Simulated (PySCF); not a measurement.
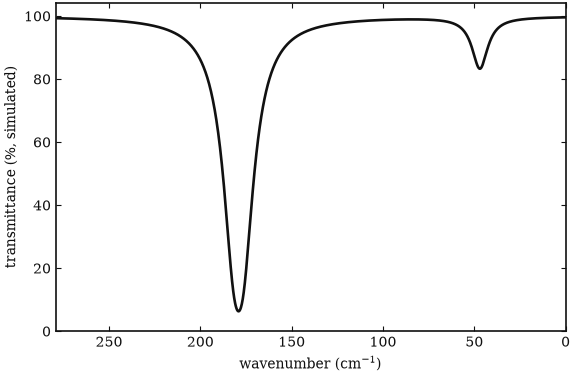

IR spectrum of PbI₄, singlet, at a minimum, with Pb as the central atom. Unscaled harmonic wavenumbers and double-harmonic intensities, PBE0/def2-SVP (ECP), PySCF 2.14.0, isolated molecule. Structures are the lowest points that the searches found. Degenerate modes count as one line, with their intensities summed. Lorentzian lines of 10 cm⁻¹ full width. Close modes add up in the curve.

What symmetry does the computed molecule have?

Answer. The calculation gave Td. Its 9 modes give 4 distinct wavenumbers, 2 with an intensity of 0.05 km/mol or more.
| cm⁻¹ | km/mol | symmetry |
| --- | --- | --- |
| 33.8 | 0.0 | e (×2) |
| 47.0 | 4.2 | t2 (×3) |
| 137.1 | 0.0 | a1 |
| 179.1 | 64.1 | t2 (×3) |

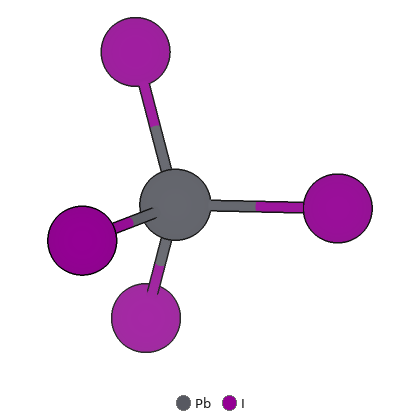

Note: spin-orbit coupling is left out, and with I and Pb it can shift these values; double-zeta basis on some or all atoms.

One of the runs behind this, made with PySCF (5 atoms in its input), took 77 s on 4 threads of Arm Neoverse N1. The host was shared with other jobs, which can slow a run.
